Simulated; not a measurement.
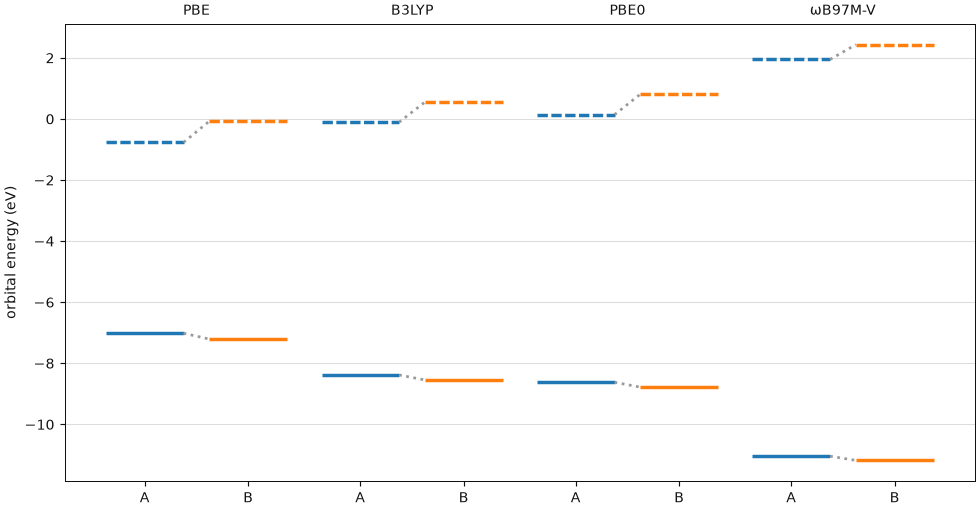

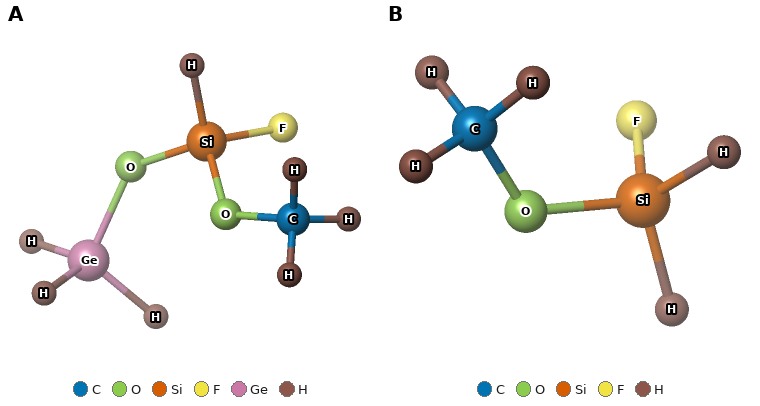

One change: A, CH₇FGeO₂Si (SMILES CO[Si@@H](F)[O][GeH3]), becomes B, CH₅FOSi (SMILES CO[SiH2]F). GeH₃O (bound through O) on Si is replaced by H. HOMO (solid) and LUMO (dashed) computed in def2-TZVPP at PBE0-D4/def2-TZVP geometries, both minima by their frequencies, gas phase. Empty levels above zero depend strongly on the basis.

Question: What does the change do to HOMO and LUMO?

Answer: PBE: the HOMO falls by 0.19 eV, the LUMO rises by 0.70 eV, and the separation goes from 6.25 to 7.14 eV. B3LYP: the HOMO falls by 0.16 eV, the LUMO rises by 0.66 eV, and the separation goes from 8.28 to 9.10 eV. PBE0: the HOMO falls by 0.16 eV, the LUMO rises by 0.67 eV, and the separation goes from 8.76 to 9.60 eV. ωB97M-V: the HOMO falls by 0.14 eV, the LUMO rises by 0.48 eV, and the separation goes from 12.99 to 13.61 eV.

Question: Do the functionals agree on the effect?

Answer: They agree on the direction for both levels; the HOMO shift lies between −0.19 and −0.14 eV and the LUMO shift between 0.48 and 0.70 eV, while the separations themselves differ by up to 6.7 eV between functionals.

Caveats: one conformer of each flexible molecule.
